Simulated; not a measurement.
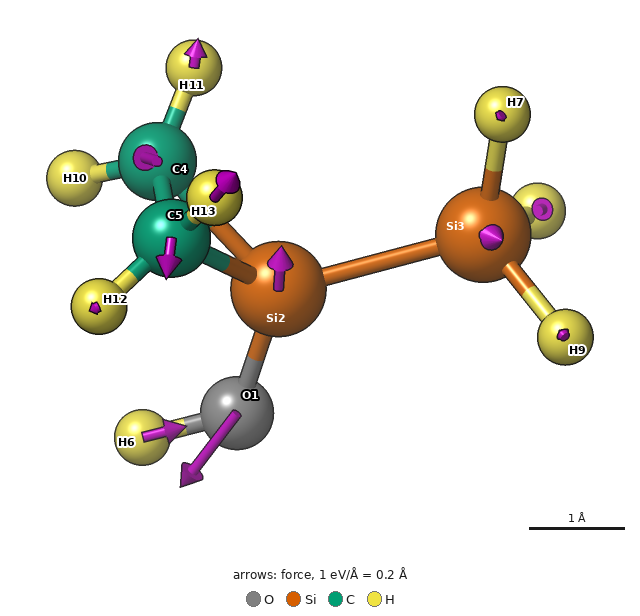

Starting geometry of C2H8OSi2 (coarse preliminary run) with the computed forces as purple arrows. A ball-and-stick model, seen at a tilt.

The start comes from a force field.

The calculation used RKS PBE-D4/def2-SVP.

Input file:
```yaml
crystal:
  periodic: [false, false, false]
  atoms:
    - {symbol: O, position_ang: [-1.685900, 1.243100, 0.342500]}
    - {symbol: Si, position_ang: [-0.457300, 0.267200, 0.166000]}
    - {symbol: Si, position_ang: [-0.012000, -1.244600, 1.746500]}
    - {symbol: C, position_ang: [0.112800, -0.080600, -1.571100]}
    - {symbol: C, position_ang: [0.919300, 0.896800, -0.899600]}
    - {symbol: H, position_ang: [-1.887300, 1.935400, -0.391800]}
    - {symbol: H, position_ang: [1.245400, -2.047400, 1.395300]}
    - {symbol: H, position_ang: [-1.065300, -2.183000, 1.956700]}
    - {symbol: H, position_ang: [0.315700, -0.579600, 3.109900]}
    - {symbol: H, position_ang: [-0.632600, 0.263700, -2.314800]}
    - {symbol: H, position_ang: [0.429800, -1.079100, -1.739100]}
    - {symbol: H, position_ang: [0.867700, 1.950600, -1.164100]}
    - {symbol: H, position_ang: [1.870200, 0.622800, -0.621800]}
basis:
  gaussian: {orbitals: def2-SVP}
hamiltonian: {xc: pbe, dispersion: d4}
relax: {f_tol: 0.03, max_steps: 200}
```

Run as
```bash
dft run in.yaml --threads 4 --pin off --events-out ev --progress --plain --max-ram 10444MiB
```

> What follows when this structure is relaxed?

It isn't relaxed: the largest force vector, on O1, is 5.45 eV/Å. The final displacements follow the starting forces only in part (cosine between the two patterns 0.40). Over 4 accepted moves (5 points after the start) the energy falls by 0.887 eV. Largest force component: 3.9 eV/Å at the start, 0.02 eV/Å at the end. The line search rejected the trial step at point 3 of the run, counted from 0. H6 moves most after the best rigid fit: 0.27 Å. Largest moves by element: H 0.27 Å, O 0.19 Å, Si 0.08 Å, C 0.08 Å. Near-neighbour distances that change, for instance: C4–C5 1.434 → 1.562 Å, O1–Si2 1.579 → 1.687 Å, Si2–Si3 2.232 → 2.320 Å, Si3–H8 1.426 → 1.505 Å. Among the angles between lasting bonds that change: O1–Si2–Si3 119.7° → 110.5°, Si2–C4–H10 111.2° → 119.2°, O1–Si2–C5 115.6° → 122.2°.

Time and hardware: the run behind this (13 atoms in its input) took 8 s on 4 threads of Arm Neoverse V2. The host was shared, so the time is rough. The program was a development build.
